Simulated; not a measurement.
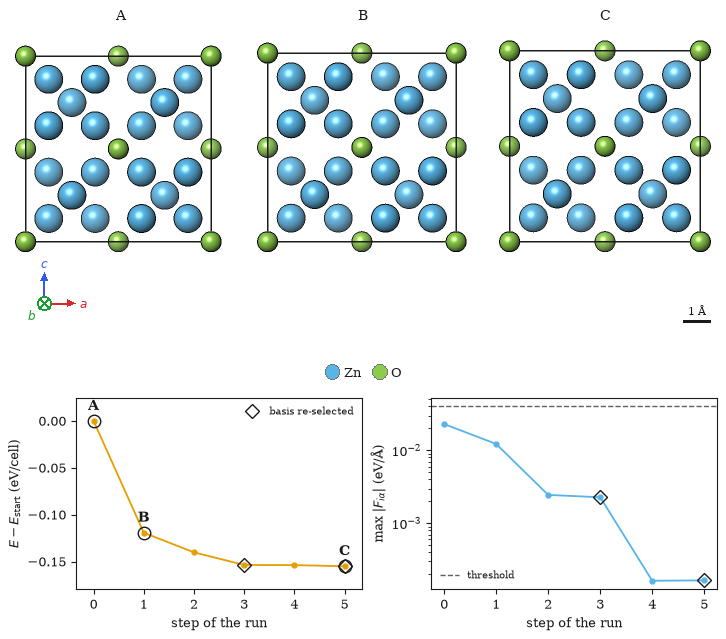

Frames of a relaxation of a crystal of Zn5O (a generated structure, set up in F-43m) (coarse preliminary run), marked on the history of the run. A ball-and-stick model of the conventional cell (4 times the calculation's cell), seen along the b axis. Lengths and directions refer to the drawn axes.

Method: DFT PBE, scalar-relativistic, plane waves, PAW.

The input:
```yaml
crystal:
  lattice:
    - [0.0, 3.45932325, 3.45932325]
    - [3.45932325, 0.0, 3.45932325]
    - [3.45932325, 3.45932325, 0.0]
  atoms:
    - { symbol: Zn, position: [0.375, 0.375, 0.875] }
    - { symbol: Zn, position: [0.375, 0.875, 0.375] }
    - { symbol: Zn, position: [0.875, 0.375, 0.375] }
    - { symbol: Zn, position: [0.375, 0.375, 0.375] }
    - { symbol: Zn, position: [0.75, 0.75, 0.75] }
    - { symbol: O, position: [0.0, 0.0, 0.0], spin: 1.0 }
basis:
  ecutwfc: 420
kpoints:
  mp_grid: { grid: [4, 4, 4] }
hamiltonian:
  xc: pbe
scf:
  occupations: { method: gaussian, width: 0.1 }
  lower_state_search: "off"
output:
  forces: true
  stress: true
  eigenvalues: true
  populations: true
magnetization:
  spin_polarized: true
relax:
  adjacent_minimum: "off"
  f_tol: 0.04
  max_steps: 70
  cell: { stress_tol: 0.4 }
```

Run as
```bash
dft run input.yaml --threads 1 --pin off --max-ram 2560MiB --backend cpu --events-out ev --progress --plain --runs-dir out
```

Question: What happens along the run?

Answer: The atoms keep their places relative to the cell (all moves are under 0.005 Å). The volume changes by +8.8 %, with a = b = c 6.919 → 7.115 Å (+2.8 %). The space group stays F-43m (No. 216). The energy falls by 0.155 eV per cell of the calculation in 3 accepted moves (5 points after the start). Largest force component: 0.023 eV/Å at the start, 0.00016 eV/Å at the end. The pressure goes from 7.39 to 0.05 GPa. The SCF was repeated twice at an unchanged geometry on a basis and grid sized afresh for the cell, which shifted the energy by 13.5 meV per cell of the calculation at most. Energy changes below include the shifts from bases selected anew. From step 0 to 1: volume +4.9 %, energy −0.119 eV per cell of the calculation. From step 1 to 5: volume +3.7 %, energy −35.7 meV per cell of the calculation.

| step | E − E(0), meV/atom | largest force component, eV/Å | pressure, GPa | volume, Å³/atom | note |
| --- | --- | --- | --- | --- | --- |
| 0 | 0.00 | 0.0229 | 7.39 | 13.799 |  |
| 1 | -19.86 | 0.0122 | 2.76 | 14.475 |  |
| 2 | -23.35 | 0.0025 | 0.38 | 14.910 |  |
| 3 | -25.60 | 0.0023 | 0.52 | 14.910 | same geometry, new basis |
| 4 | -25.62 | 0.0002 | 0.05 | 15.009 |  |
| 5 | -25.82 | 0.0002 | 0.05 | 15.009 | same geometry, new basis |

Limits of the set-up: without a dispersion correction the spacing of layers or molecules that only dispersion holds together is unreliable.

The PBE cell relaxation behind this (6 atoms in its input) took 68 s (wall time) on one thread of Intel Xeon at 2.5 GHz (Skylake/Cascade Lake), with a peak memory of 0.4 GiB. The host was shared with other jobs. The program was a development build.
